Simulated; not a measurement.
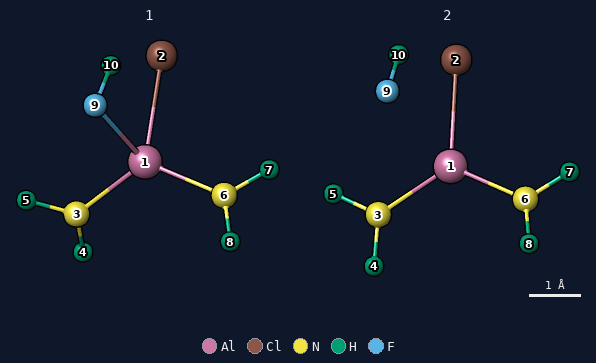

Two geometries of AlN2H5ClF, drawn at one scale. One is the start of a relaxation, the other its converged end. A ball-and-stick model, seen at a tilt.

The calculation used an electronic-structure code, RKS PBE-D4/def2-SVP. Settings: no spin polarisation; force threshold 0.03 eV/Å; at most 50 steps.

Question: Which geometry has the lower energy?

Answer: Structure 1 is the relaxed one. The run was meant to prepare an end point of a later path (reaction) calculation, from a guessed geometry; whether the relaxed structure still is that end point isn't judged here. H4 moves most after the best rigid fit: 0.63 Å. By element the largest moves are H 0.63 Å, F 0.56 Å, Al 0.35 Å, Cl 0.25 Å, N 0.23 Å. Near-neighbour distances that change, for instance: Al1–F9 2.882 → 2.012 Å, Al1–H10 2.895 → 2.166 Å, Cl2–H10 2.563 → 1.896 Å, F9–H10 0.934 → 1.007 Å. New bonds form, among them: Al1–F9 (2.88 → 2.01 Å). Bond angles that change, for instance: Cl2–Al1–N6 115.9° → 109.1°, Cl2–Al1–N3 117.2° → 121.8°, N3–Al1–N6 125.9° → 123.3°. After 12 accepted moves (13 points after the start) the energy has fallen by 36.2 kJ/mol. Largest force component: 0.79 eV/Å at the start, 0.026 eV/Å at the end. The line search rejected the trial step at point 7 of the run, counted from 0. The run took 14 s on 2 threads of Intel(R) Xeon(R) 6975P-C (Granite Rapids), with other jobs on the host, peak memory 0.17 GiB.

Limits of the set-up: the start holds two separate molecules, 2.6 Å apart at their closest, whose relative position is a soft coordinate.
